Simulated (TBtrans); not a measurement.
# What passes: benzenediamine-14 between two carbon chains

The transmission of benzenediamine-14 between two carbon chains, at zero bias (PBE in SIESTA and TBtrans, DZP basis). The grey steps count the channels that the perfect lead has open at each energy, the most that could pass. The atoms stand where they were built, without relaxation. Both spins are treated alike.

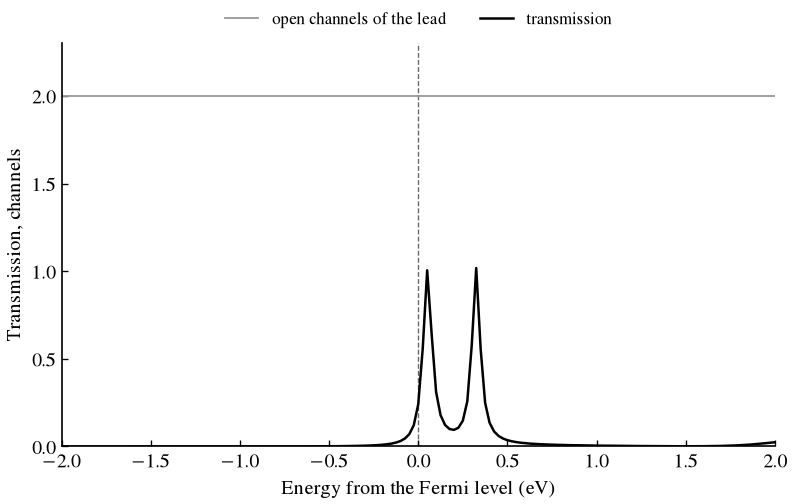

At the Fermi level the lead offers two channels for each spin, of which 0.241 gets through. That makes a conductance of 0.241 G₀ (G₀ = 2e²/h) at low temperature; averaged over the energies that count at 300 K it is 0.335 G₀. The leads are straight, evenly spaced chains, which a free chain of such atoms needn't be. Semilocal functionals put molecular levels too close to the Fermi level, which as a rule makes such conductances too large.

Values given without a source come from calculations.

Cost of the run (TBtrans, transmission, PBE, H4C11N, 32 atoms, k-mesh 1×1×2, basis DZP, transverse mesh 1×1): 8.8 s of wall time on 1 thread of Intel Xeon Platinum 8559C (Emerald Rapids), shared host. The earlier runs whose files it reads are not counted.
